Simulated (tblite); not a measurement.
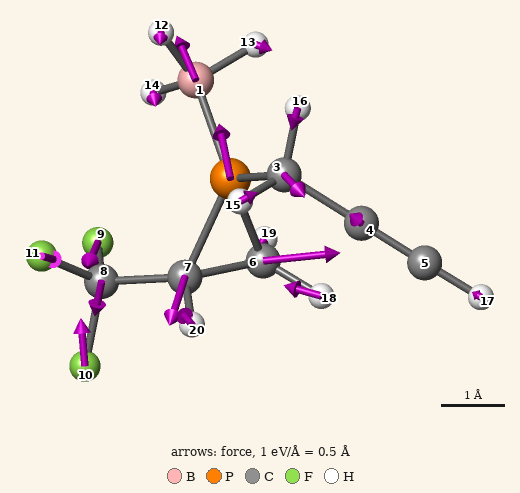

Starting geometry of C₆H₉BF₃P with the computed forces as purple arrows. The picture is a ball-and-stick view, seen at a tilt.

Method: GFN2-xTB geometry optimisation, gas phase in tblite. 

What follows when this structure is relaxed?

It isn't relaxed: the largest force vector, on a C atom, is 2.51 eV/Å. The final displacements have little in common with the starting forces (cosine between the two patterns 0.12). An H atom moves most after the best rigid fit: 1.49 Å. By element the largest moves are H 1.49 Å, C 0.94 Å, F 0.54 Å, B 0.44 Å, P 0.35 Å. Among the contacts that change: B–P 1.875 → 1.943 Å, C–F 1.410 → 1.349 Å, C–P 1.809 → 1.860 Å, C–P 1.790 → 1.840 Å. Among the angles between lasting bonds that change: B–P–C 114.6° → 131.4°, C–P–C 114.9° → 102.6°, C–P–C 116.1° → 105.1°. Among other motions, torsion angles change about C–P by about 40°. Over 158 geometry steps the energy falls by 19.3 kcal/mol.

Time and hardware: the GFN2-xTB geometry optimisation behind this (20 atoms in its input) took 2.4 s of wall time on one thread of Arm Neoverse N1, with a peak memory of 0.18 GiB. The host was shared with other jobs.
